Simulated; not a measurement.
# Layer-resolved density of states of S/Ni(111)

The density of states of S/Ni(111), projected onto the atoms of each layer (PBE, 6 × 6 k-points in the plane). Symbols along the top name the layers, the dashed line is the Fermi level. The brightest or darkest 1 % of values share one colour.

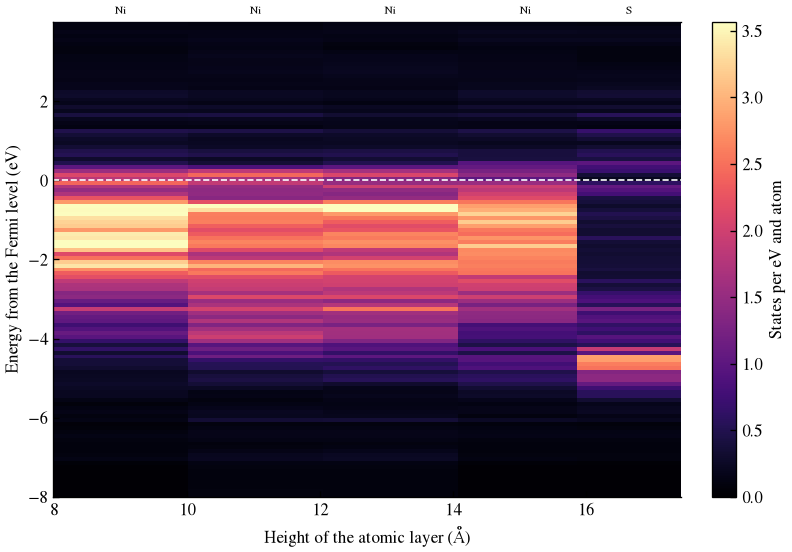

The filled S states in this window gather around −4.6 eV: 48 % of them lie within 0.75 eV of it. Within 1 eV of the Fermi level the Ni layer at 9.0 Å has the most states, 1.77 per eV and atom, and the S layer at 16.7 Å (one atom a cell, where full layers have four) the fewest, 0.54. There is one S atom to 21.5 Å² of surface. S sits on the upper face alone, in fcc hollows; whether it would rather sit elsewhere isn't told here. The lower face is bare.

Values given without a source come from calculations.

Cost of the run (relaxation of atoms and DOS, PBE, spin-polarised, Ni16S, 17 atoms, k-mesh 6×6×1, cutoff 420 eV): 6.8 min of wall time on 4 threads of Arm Neoverse V1, shared host.
